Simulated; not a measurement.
**Single-point calculation, with input and output: C2H6LiNO2**

- system: C2H6LiNO2, SMILES CN=O.[Li][O]C
- method: HF/6-31G*, RHF

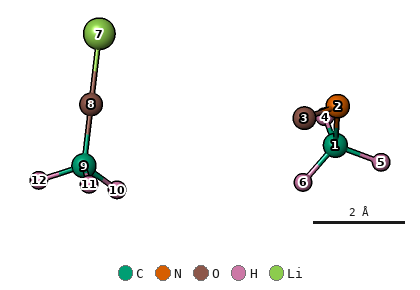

*The structure as given in the input (ball-and-stick view, seen at a tilt; atoms are numbered from 1 in the order of the input). Sticks mark near contacts.*

Bond lengths as drawn: C–H 1.09 to 1.11 Å, C–N 1.44 Å, C–O 1.37 Å, Li–O 1.58 Å and N–O 1.21 Å.

Input
```yaml
crystal:
  periodic: [false, false, false]
  atoms:
    - {symbol: C, position_ang: [-0.168550, 0.293000, -0.254030]}
    - {symbol: "N", position_ang: [-0.089250, -0.906900, 0.535100]}
    - {symbol: O, position_ang: [0.956690, -1.125080, 1.103810]}
    - {symbol: H, position_ang: [-0.432900, -0.016600, -1.266350]}
    - {symbol: H, position_ang: [-1.013570, 0.865160, 0.131860]}
    - {symbol: H, position_ang: [0.747570, 0.890420, -0.250410]}
    - {symbol: Li, position_ang: [4.013220, -3.117680, -2.447390]}
    - {symbol: O, position_ang: [4.657930, -1.731960, -2.062720]}
    - {symbol: C, position_ang: [5.216780, -0.531200, -1.729240]}
    - {symbol: H, position_ang: [4.508590, 0.311390, -1.830850]}
    - {symbol: H, position_ang: [5.576930, -0.504140, -0.684570]}
    - {symbol: H, position_ang: [6.087960, -0.276630, -2.360160]}
basis:
  gaussian: {orbitals: "6-31G*"}
hamiltonian: {xc: hf}
```

Command:
```bash
dft run run.yaml --threads 1 --pin off --max-ram 2610MiB --events-out events.jsonl --progress --plain --runs-dir runs
```

Output
```
Functional definition: HF
  name "HF"
  exchange = exact_x
  correlation = 0
1011 factors; integrals over basis functions are off by at most 8.3e-4 eV
mean field evaluation 1: about -7906.4913 eV, gradient 5.0e1 eV
mean field evaluation 2: about -7906.5114 eV, gradient 5.0e1 eV
mean field evaluation 4: about -7911.8461 eV, gradient 4.3e0 eV
mean field evaluation 8: about -7911.9258 eV, gradient 2.7e-1 eV
mean field -7911.92617379 eV, -290.7579239905 hartree, gradient 1.8e-5 eV, S^2 0.000000; 0 other end points of the search recorded, 0 dependent functions left out
reference -7911.92617379 eV, -290.7579239905 hartree; 22, 22 occupied and 80, 80 virtual orbitals, 1011 factors
Total energy: -7911.92617379 eV, -290.7579239905 hartree
```

Key numbers

- outcome: converged
- total energy: −290.757924 hartree
- basis functions: 102
- SCF solution under orbital rotations: stable
- hardware: 1 thread of Intel Xeon @ 2.50GHz (Skylake/Cascade Lake), 189 GiB of memory available, shared host
- wall time: 2.9 s
- peak memory: 0.16 GiB
